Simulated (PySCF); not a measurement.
**C3H4ClN3: density, localisation and related maps**

The calculation's input:

```
{"job": {"kind": "nmr", "xc": "PBE", "basis": "pcSseg-1", "solvent": "dichloromethane", "pop": false}, "charge": 0, "multiplicity": 1}
C     -1.767975    -0.271583     0.163488
C     -0.309753    -0.004514     0.098815
N      0.633114    -0.829481     0.566884
C      1.765382    -0.227450     0.232971
Cl     3.307103    -0.884914     0.518574
N      1.616979     0.981460    -0.318515
N      0.194593     1.131095    -0.410318
H     -2.072429    -0.459369     1.203060
H     -2.330308     0.584149    -0.228585
H     -2.018977    -1.170440    -0.418642
H      0.980315     1.160964    -1.360042
```

Command:

```sh
OMP_NUM_THREADS=1 python ens_run.py task.json out
```

Geometry: PBE0-D3(BJ)/def2-SVP.

Theory: PBE/pcSseg-1, SCF density, in a dichloromethane solvent model, non-relativistic in PySCF 2.14.0.

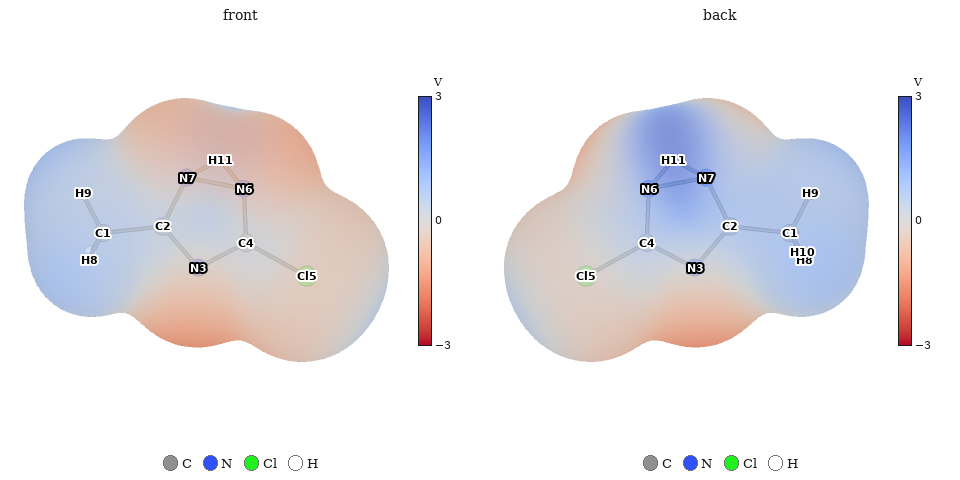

Figure 1. The molecular electrostatic potential painted on the density surface at 0.001 e/bohr³, seen from the front and from behind; the colour scale runs from red (negative) to blue (positive).

> Where is the surface potential most negative and most positive?

The most negative region (about −1.4 V, or −32 kcal/mol for a unit charge) lies over N3, the most positive (about +2.0 V, or +46 kcal/mol for a unit charge) over H11. Cl5 shows a σ-hole: about +0.5 V, or +12 kcal/mol for a unit charge at the tip opposite its bond, against about −0.4 V, or −9 kcal/mol for a unit charge on its flanks. N3 is a likely acceptor of a hydrogen bond.

> How polar is the molecule by this calculation?

Its dipole moment is 2.72 D.

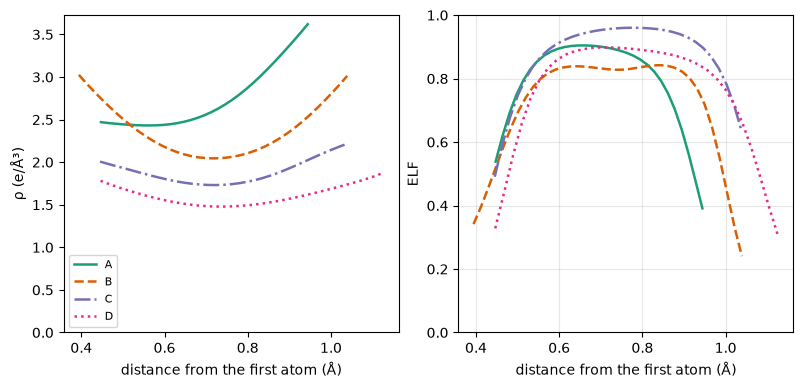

Figure 2. Electron density and ELF along straight lines between neighbouring atoms. The curves leave out the atomic cores.

> Which curve belongs to which contact (C–C, C–Cl, C–N and N–N)? The first atom named is at distance zero.

Curve A: C–N (1.33 Å): ρ is about 2.5 e/Å³ halfway; the ELF peaks at about 0.90 between the atoms; a covalent bond. Curve B: N–N (1.43 Å): the density is about 2 e/Å³ at the midpoint; the ELF peaks at about 0.85 between the atoms, as expected for a covalent bond. Curve C: C–C (1.48 Å): ρ at the midpoint is about 1.7 e/Å³; the ELF peaks at about 0.95 between the atoms; a shared electron pair. Curve D: C–Cl (1.70 Å): ρ is about 1.5 e/Å³ halfway; the ELF peaks at about 0.90 between the atoms (a covalent bond).

Run time: the PBE/pcSseg-1 NMR shielding run behind this (11 atoms in its input) took 11 s (wall time) on one thread of AMD EPYC 9R14, with a peak memory of 0.68 GiB. The host was shared with other jobs.
